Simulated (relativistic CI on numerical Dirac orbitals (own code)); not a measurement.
Relativistic CI calculation, with input and output: Ru⁴⁺

Ru⁴⁺. Computed at this level: Dirac-Coulomb-Breit CI, KLI orbitals optimised for each configuration, model QED (radiative potential, 1s self-energy scaled to tabulated hydrogen-like ionisation energies), valence Slater integrals scaled by 0.8, multiplet model of photoemission in the sudden approximation in a parametric crystal field (relativistic CI on numerical Dirac orbitals, in-house).

Input:
```
atom Ru  Z=44  charge=4  electrons=40
nucleus A=102  rms_radius_fm=4.4809
hamiltonian dirac-coulomb  breit=on  qed=on  c_scale=1
orbitals kli  potential=per-configuration
slater_scale 0.8
correlation none
mixing on
configurations
  [Kr] 4d4
  [Ar] 3d9 4s2 4p6 4d4
end
photoemission 3d T=80 lorentz=0.3 gauss=0.5
crystal_field D3d 10Dq=52900 Dsigma=-1100 Dtau=170
```

Hardware: 1 CPU thread, shared host.

The program writes its results to a structured record and prints no log; tables and figures of this report are taken from that record.

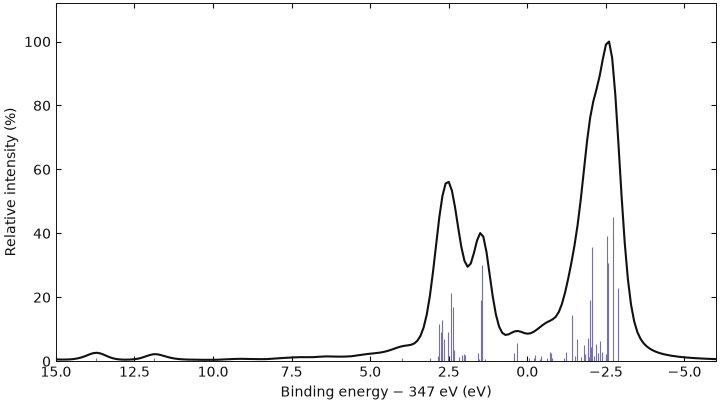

Figure 1. 3d photoemission of Ru V (Ru⁴⁺), [Kr] 4d⁴, in a field of D3d symmetry with 10Dq = 52,900, Dσ = −1,100, Dτ = 170 cm⁻¹. Sticks are the strongest transitions, on a scale of their own. Multiplet model: relativistic Dirac–Coulomb–Breit theory, one configuration a step, Slater integrals scaled by 0.8, 80 K, Voigt broadening (Lorentzian 0.3 eV, Gaussian 0.5 eV full widths), computed with a radial Dirac CI code. The main maxima lie at 344.4 eV (100), 347.3 eV (9), 348.5 eV (40) and 349.5 eV (56), heights in % of the largest; the centroid is at 346.9 eV. The ground state has S = 1.00.

Summary:

- outcome: converged
- CPU time: 3.4 s

Notes:

To bear in mind: free-ion energies without screening by ligands, so binding energies differ from solids by tens of eV.
